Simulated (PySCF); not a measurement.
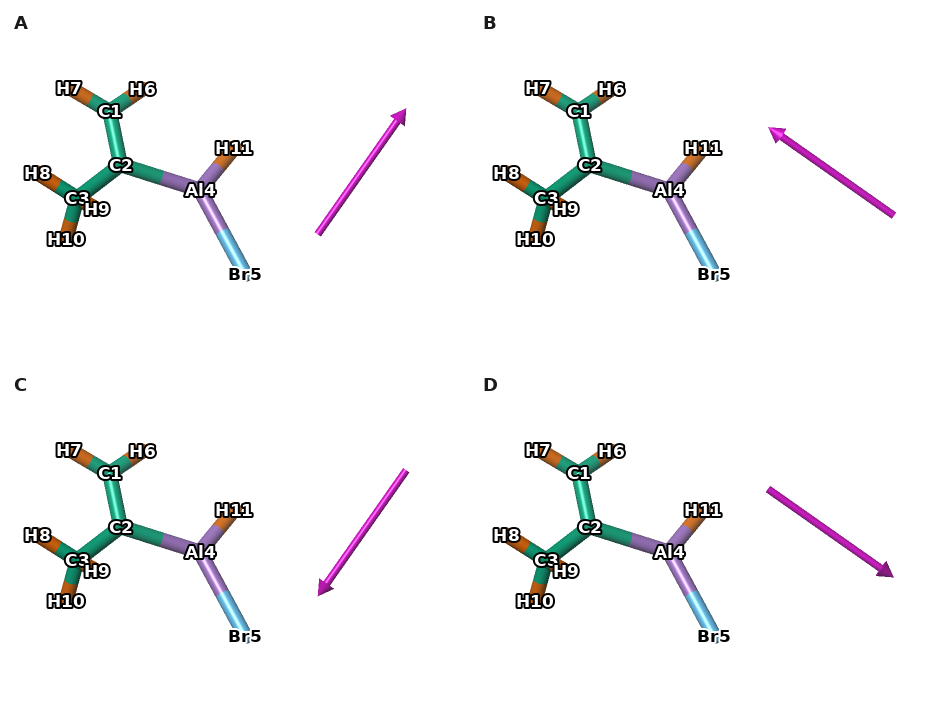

The same molecule four times, each with an arrow. The geometry was computed by an optimisation with GFN2-xTB. No frequency run is at hand to confirm it as a minimum. Method: PBE0/def2-SVPD, gas phase (PySCF 2.14.0).

> Which arrow points along the dipole moment, from the negative to the positive end?

B. The dipole moment is 1.89 D; it points from the side of Br5 to the side of H7 (the outermost atoms at the two ends).

The geometry is semi-empirical. Around Al, Br such bond lengths and angles can be off by a tenth of an ångström or more and by several degrees, and values that hang on the shape move with them.

Time and hardware: the TDDFT PBE0/def2-SVPD run behind this (11 atoms in its input) took 20 s (wall time) on one thread (processor not recorded).
